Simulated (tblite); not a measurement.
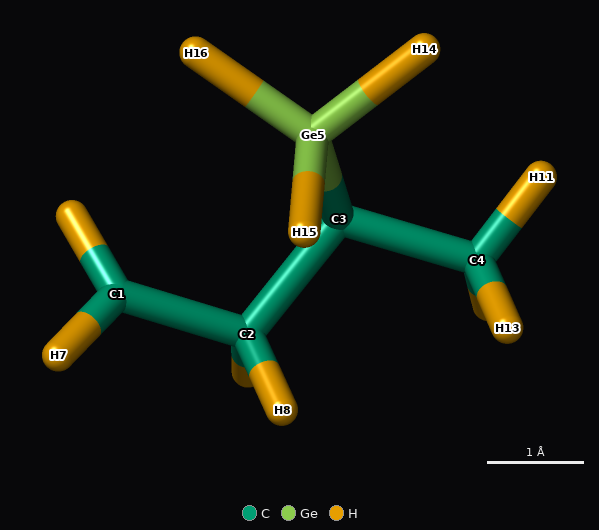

The input geometry (stick view, seen at a tilt; atoms are numbered from 1 in the order of the input). Sticks mark near contacts. Bond lengths as drawn: C–C 1.47 to 1.54 Å, C–Ge 1.99 Å, C–H 1.07 to 1.10 Å and Ge–H 1.50 Å.

Run report: C4H11Ge, frequency calculation

C4H11Ge, multiplicity 2, computed with GFN2-xTB harmonic vibrations, gas phase (tblite 0.8.0).

It belongs to a series of runs on one base structure; here: H removed from sp3 C.

**Input file**
```
{"job": {"kind": "ir", "xc": "GFN2-xTB", "basis": "xTB"}, "charge": 0, "multiplicity": 2}
C     -1.752659     1.089296     0.032838
C     -1.220985    -0.282690     0.047027
C      0.220773    -0.295961    -0.485414
C      0.867878    -1.661380    -0.310151
Ge     1.218392     1.150974     0.452761
H     -1.755377     1.637664    -0.892166
H     -2.363312     1.455063     0.836232
H     -1.234256    -0.680624     1.064652
H     -1.832689    -0.953301    -0.576952
H      0.193267    -0.051940    -1.551759
H      1.884360    -1.653217    -0.701250
H      0.302386    -2.430800    -0.835648
H      0.911736    -1.930653     0.744451
H      2.701921     0.943059     0.326735
H      0.916345     1.154774     1.917529
H      0.934621     2.518680    -0.080295
```

The first line tells a small driver script what to run in tblite; the rest is the geometry in Å.

Command:
```bash
OMP_NUM_THREADS=1 python <driver script> task.json out
```

**Log**
```
mode    cm-1     km/mol
  1      88.8      2.50
  2     137.8      0.17
  3     168.5      0.64
  4     187.9      8.59
  5     207.7      0.20
  6     240.1      0.56
  7     308.0      1.63
  8     393.2      9.27
  9     484.6     41.73
 10     514.6     99.54
 11     558.9     14.16
 12     573.5     63.88
 13     776.5    436.04
 14     817.5     11.94
 15     852.9    108.50
 16     868.7    120.89
 17     922.2      2.86
 18     961.6      2.16
 19    1025.7     10.26
 20    1095.3      4.84
 21    1113.5      0.86
 22    1134.5      3.52
 23    1165.9      2.88
 24    1249.2      4.92
 25    1272.0      0.74
 26    1321.5      1.08
 27    1399.2      1.09
 28    1412.5      1.45
 29    1460.8      1.56
 30    1495.2      2.47
 31    1501.6      2.53
 32    1954.5    192.97
 33    2039.7    471.40
 34    2070.8    466.06
 35    2825.6     50.21
 36    2920.3     48.47
 37    2962.4     39.28
 38    2999.2     57.91
 39    3006.5     46.66
 40    3013.8     19.70
 41    3105.8     19.70
 42    3153.2     32.55
```

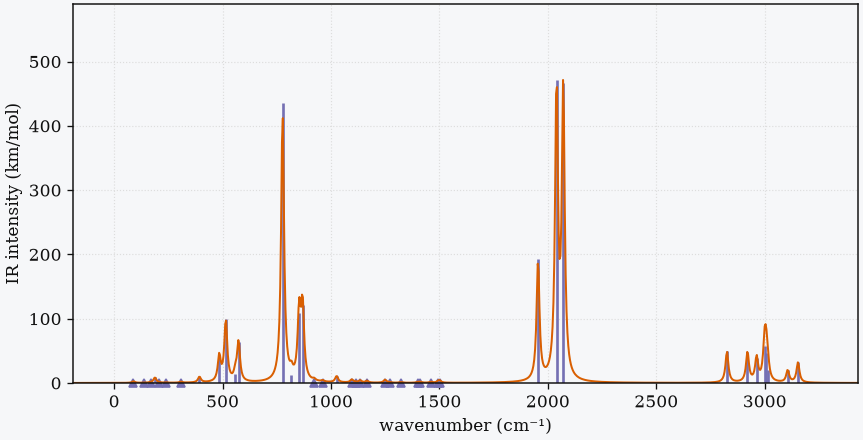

Harmonic infrared spectrum, unscaled: sticks (degenerate modes added up, dark ones marked on the axis) with a Lorentzian envelope of 16 cm⁻¹ full width, scaled to the tallest stick. 42 modes from 89 to 3153 cm⁻¹, none imaginary. The strongest line is at 2040 cm⁻¹ (471 km/mol).

**Key numbers**

| quantity | value |
| --- | --- |
| outcome | converged |
| total energy | −435.3110 eV |
| zero-point energy | 79.7160 kcal/mol |
| hardware | 1 CPU thread, shared host |
| wall time | 0.6 s |
| peak memory | 0.18 GiB |

Hardware: one thread of Arm Neoverse N1. The machine was shared with other jobs.
